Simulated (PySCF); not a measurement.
```yaml
atoms:
  - { symbol: Ga, position_ang: [0.5568, 0.8032, -1.8381] }
  - { symbol: Te, position_ang: [0.6418, 0.7689, 0.8667] }
  - { symbol: C, position_ang: [1.0355, -1.3322, 1.0125] }
  - { symbol: C, position_ang: [-1.4927, 0.5946, 0.9510] }
  - { symbol: H, position_ang: [0.4523, -1.8300, 0.2265] }
  - { symbol: H, position_ang: [0.7617, -1.6834, 2.0147] }
  - { symbol: H, position_ang: [2.1096, -1.4745, 0.8362] }
  - { symbol: H, position_ang: [-1.7826, -0.2154, 0.2691] }
  - { symbol: H, position_ang: [-1.8078, 0.3993, 1.9828] }
  - { symbol: H, position_ang: [-1.8955, 1.5489, 0.5872] }
  - { symbol: Cl, position_ang: [2.6033, 0.7711, -2.5170] }
  - { symbol: Cl, position_ang: [-0.5777, 2.6219, -2.1579] }
  - { symbol: Cl, position_ang: [-0.5741, -1.0245, -2.2116] }
```

Geometry: PBE0-D3(BJ)/def2-SVP; core potentials replace the inner electrons of Te.

The calculation used CAM-B3LYP/def2-SVPD, SCF density, gas phase, scalar-relativistic core potentials on the heavy atoms (PySCF).

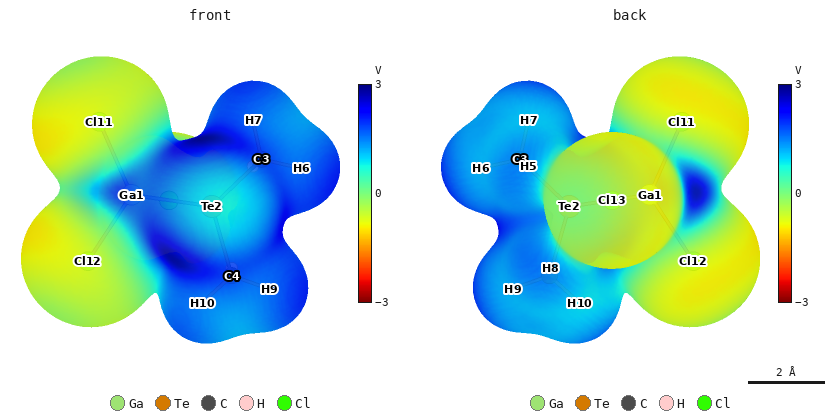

C₂H₆Cl₃GaTe (SMILES C[Te](C)->[Ga]([Cl])([Cl])[Cl]). The molecular electrostatic potential painted on the density surface at 0.004 e/bohr³, seen from the front and from behind; red is negative and blue positive.

Which sites attract a positive test charge, and which a negative one?

Answer. A positive charge is drawn to the negative regions and a negative charge to the positive ones. The most negative region (about −1.0 V, or −23 kcal/mol for a unit charge) lies over Cl11 and Cl12, the most positive (about +2.8 V, or +65 kcal/mol for a unit charge) over Te2.

How polar is the molecule by this calculation?

Answer. Its dipole moment is 6.93 D.

Timing: the TDDFT CAM-B3LYP/def2-SVPD run behind this (13 atoms in its input) took 9 min on one thread of Intel Xeon Platinum 8259CL, with a peak memory of 1.6 GiB. The host was shared with other jobs, which can slow a run.
